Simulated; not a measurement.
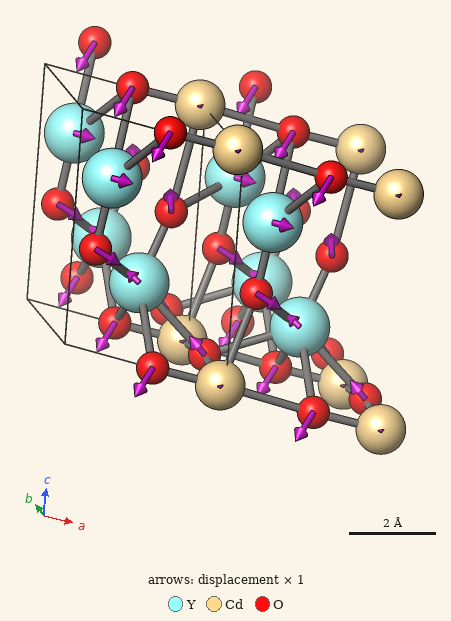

A relaxation of crystalline Y2CdO4 (built on the K2MgH4-139 type type). The starting structure is drawn; purple arrows show the displacements (the part carried along by the change of the cell is left out), at their true length.

A ball-and-stick model of the cell of the calculation, reduced to other axes, repeated 2 × 2 × 1 with one cell outlined, seen slightly off an axis. Lengths and directions refer to the drawn axes.

Case: shaken.

Theory: DFT, PBEsol, plane waves, PAW.

Input
```yaml
crystal:
  lattice:
    - [-1.9863427554, 2.0050772679, 5.8925247145]
    - [2.0378610329, -2.0947262261, 5.9421438078]
    - [2.0200872284, 2.1284706992, -5.9240355675]
  atoms:
    - { symbol: "Y", position: [0.6462971793, 0.7023478892, 0.0444471311] }
    - { symbol: "Y", position: [0.3937461712, 0.4146262581, 0.0563109246] }
    - { symbol: Cd, position: [0.005354123, 0.0323512071, 0.0434099694] }
    - { symbol: O, position: [0.007822942, 0.451976126, 0.459762845] }
    - { symbol: O, position: [0.4682747288, 0.0155199851, 0.5263921002] }
    - { symbol: O, position: [0.8583513489, 0.7932953994, 0.0459138127] }
    - { symbol: O, position: [0.2418248784, 0.2113968474, 0.0114387022] }
kpoints:
  mp_grid: { grid: [6, 6, 6] }
hamiltonian:
  xc: pbesol
scf:
  occupations: { method: fermi_dirac, width: 0.05 }
relax:
  f_tol: 0.01
  cell: {}
  max_steps: 120
```

Run as
```bash
dft run input.yaml --threads 4 --pin off --max-ram 4608MiB --backend cpu --events-out ev --progress --plain --runs-dir out
```

Atoms of which element are displaced furthest, and by how much?

Answer. Oxygen: up to 0.96 Å, against 0.58 Å for yttrium.

What happened in the run?

Answer. The largest move relative to the cell is that of O4, 0.96 Å roughly along [−2 −3 −2]. By element the largest moves are O 0.96 Å, Y 0.58 Å, Cd 0.10 Å. The drawn cell changes as follows: a 4.058 → 4.121 Å (+1.5 %), b 4.134 → 4.121 Å (−0.3 %), c 6.534 → 6.489 Å (−0.7 %), α 107.3° → 106.1°, β 107.3° → 104.5°, γ 90.9° → 99.8°; the volume changes by −0.2 %. Some distances before and after: Y2–O4 2.613 → 3.771 Å, Y1–O5 2.835 → 3.771 Å, Y1–O7 3.132 → 2.320 Å, Y2–O6 3.036 → 2.320 Å. New near contacts form, among them: Y1–O7 (3.13 → 2.32 Å), Y2–O6 (3.04 → 2.32 Å). Near contacts open, among them: Y1–O5 (2.84 → 3.77 Å), Y2–O4 (2.61 → 3.77 Å). Among the angles between lasting bonds that change: O4–Y1–O7 144.5° → 96.8°, Y1–O4–Cd3 82.9° → 129.6°, Cd3–O4–Cd3 178.0° → 134.9°. The space group (tolerance 0.01 Å) goes from P1 (No. 1) to C2 (No. 5). The energy falls by 5.742 eV per cell of the calculation in 17 accepted moves (21 points after the start). The largest force component goes from 15 to 0.0012 eV/Å. The pressure goes from 20.26 to 0.00 GPa. The line search rejected the trial step at point 13 of the run, counted from 0. The SCF was repeated 3 times at an unchanged geometry on a basis and grid sized afresh for the cell, which shifted the energy by 23.7 meV per cell of the calculation at most. The run took 3 min on 4 threads of Arm Neoverse V2, on a shared host, peak memory 0.68 GiB.
